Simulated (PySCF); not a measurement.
**SiHF3: frequency calculation**

The run: frequency calculation of SiHF3. Method and program: RKS PBE0-D4/def2-TZVP, density fitting (PySCF 2.14.0).

The geometry comes from this level: PBE0-D4/def2-TZVP.

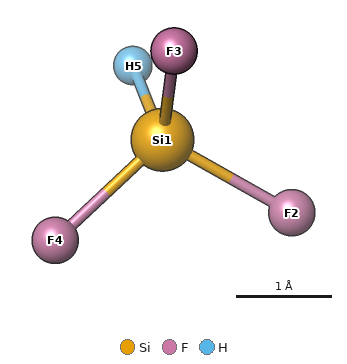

The structure (ball-and-stick view, seen at a tilt; atoms are numbered from 1 in the order of the input). Bond lengths as drawn: F–Si 1.57 Å and H–Si 1.46 Å.

**Input file**
```python
import json, numpy as np
from pyscf import gto, scf, dft, mp, cc
EV, BOHR = 27.211386245988, 0.529177210903
mol = gto.M(atom="""
Si -1.192086 -0.052886 0.276534
F -0.489899 -1.459994 0.307540
F -0.790678 0.668280 -1.062301
F -0.642008 0.799337 1.478820
H -2.643218 -0.198225 0.369463
""", basis="def2-tzvp", charge=0, spin=0, max_memory=8670, verbose=0)
def mean_field(mol, dm=None):
    mf = dft.RKS(mol, xc="pbe0").density_fit()
    mf.conv_tol = 1e-9; mf.grids.level = 4
    mf.kernel(dm0=dm)
    if not mf.converged: mf = mf.newton().run(mf.mo_coeff, mf.mo_occ)
    assert mf.converged
    return mf
def d4(mol):
    from pyscf.dispersion.dftd4 import DFTD4Dispersion
    real = gto.M(atom=[(mol.atom_pure_symbol(i), mol.atom_coord(i)) for i in range(5)], unit='B', charge=mol.charge, spin=None, basis='def2-svp', verbose=0)
    r = DFTD4Dispersion(real, xc="pbe0", atm=True).get_dispersion(grad=True); return r["energy"], r["gradient"]
def energy_and_gradient(mol, dm=None):
    mf = mean_field(mol, dm); e, g = d4(mol)
    return mf, (mf.e_tot + e) * EV, (mf.nuc_grad_method().kernel()[:5] + g) * EV / BOHR
out = {}
from pyscf.hessian import thermo
mf = mean_field(mol); n = mol.natm; h = mf.Hessian().kernel(); x0 = mol.atom_coords()
for i in range(n):
    for a in range(3):
        g = []
        for s in (1, -1):
            x = x0.copy(); x[i, a] += s * 0.005; g.append(d4(mol.set_geom_(x, unit='B', inplace=False))[1])
        h[i, :, a, :] += (g[0] - g[1]) / 0.01
for i in range(n): h[i, i] -= h[i].sum(0)  # translational sum rule: the analytic Hessian lacks the grid's response
w = thermo.harmonic_analysis(mol, h, imaginary_freq=False)['freq_wavenumber']; r = w[w > 0] * 1.239842e-4; T = [298.15, 498.15, 698.15, 898.15]
print("Vibrations: " + " ".join(f"{a:.2f}" for a in w) + f" cm⁻¹, zero-point energy {r.sum() / 2:.6f} eV")
A = [r.sum() / 2 + 8.617333e-5 * t * np.log(1 - np.exp(-r / 8.617333e-5 / t)).sum() for t in T]
out.update(energy=(mf.e_tot + d4(mol)[0]) * EV, converged=True, hessian=(h.transpose(0, 2, 1, 3).reshape(3 * n, -1) * EV / BOHR**2).round(5).tolist(), temperatures=T, free_energy=A)
out['s2'] = mf.spin_square()[0]; out['nelec'] = mol.nelec
print(f"Total energy {out['energy']:.6f} eV, <S^2> {out['s2']:.4f}")
json.dump(out, open("out.json", "w"), default=float)
```

Launched with:
```bash
OMP_NUM_THREADS=4 python run.py
```

**What the program printed**
```
Vibrations: 298.91 299.03 416.45 834.44 834.60 854.92 1001.55 1001.82 2360.06 cm⁻¹, zero-point energy 0.489849 eV
Total energy -16042.992741 eV, <S^2> 0.0000
```

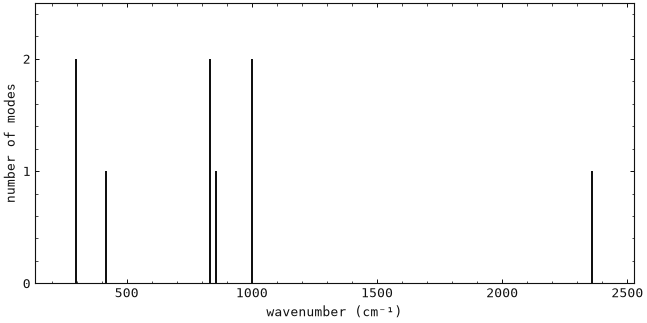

Harmonic vibrational wavenumbers from the force constants; neighbouring modes closer than 9 cm⁻¹ are counted in one stick. 9 modes from 299 to 2360 cm⁻¹, none imaginary.

**Key numbers**

| quantity | value |
| --- | --- |
| outcome | converged |
| total energy | −16042.9927 eV |
| hardware | 4 threads of Arm Neoverse V2, 23 GiB of memory available, shared host |
| wall time | 73 s (CPU time 4.4 min) |
| peak memory | 1.8 GiB |
